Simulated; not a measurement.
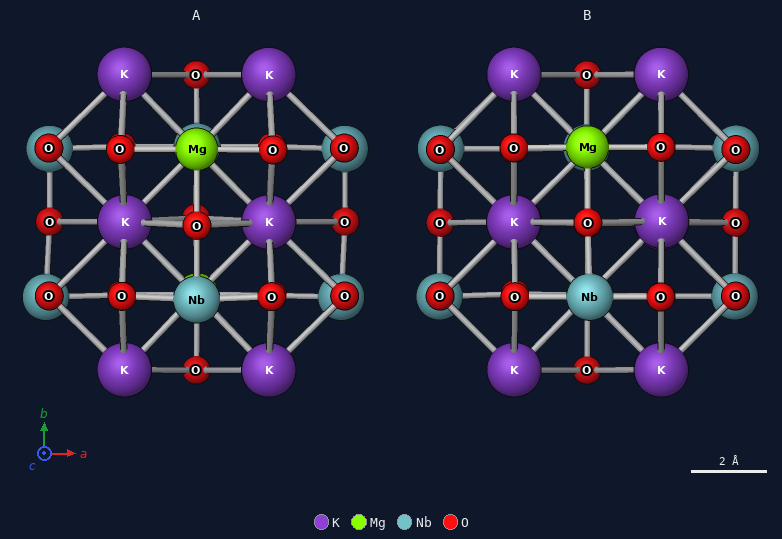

Two geometries of a defect cell of composition K$_{8}$Mg$_{2}$Nb$_{6}$O$_{24}$, drawn at one scale. One is the start of a relaxation, the other its converged end. The picture is a ball-and-stick view of the atoms within 5.0 Å of the atom that moves most (axes of the cell of the calculation (origin shifted)), seen along the c axis.

Computed with DFT, PBEsol, PAW, plane waves. Set-up: plane-wave cutoff 420 eV; k-point mesh 1 × 1 × 1; mesh shifted by (0.25, 0.25, 0.25); collinear spin; atoms relaxed in a fixed cell; force threshold 0.03 eV/Å; at most 80 steps.

Question: Which geometry has the lower energy?

Answer: Structure A is the relaxed one. The largest move is that of an O atom, 0.18 Å roughly along [0 3 −2]. By element the largest moves are O 0.18 Å, Nb 0.13 Å, Mg 0.07 Å, K 0.07 Å. The cell doesn't change. Near-neighbour distances that change, for instance: K–Nb 3.457 → 3.310 Å, Nb–O 1.982 → 1.849 Å, K–Nb 3.459 → 3.331 Å, K–O 2.892 → 2.767 Å. Among the angles between lasting bonds that change: K–O–Nb 88.7° → 96.5°, O–Nb–O 89.7° → 81.9°, O–Nb–O 177.3° → 170.2°. The energy falls by 1.012 eV per cell of the calculation in 12 geometry steps. Largest force component: 2.2 eV/Å at the start, 0.02 eV/Å at the end. The program noted that the starting moments weren't kept.

Limits of the set-up: the periodic images lie only 8.0 Å apart, so the values are limited by the cell's size.

The run behind this (40 atoms in its input, 3 SCF iterations) took 11 s of wall time on one NVIDIA GB200 GPU, with 8 threads of Arm Neoverse V2. Launch command: `dft run in.yaml --threads 8 --pin off --max-ram 118750MiB --runs-dir r --events-out ev --progress --plain --backend cuda --devices 0, --max-vram 170GiB`. The host was shared, and the program was a development build.
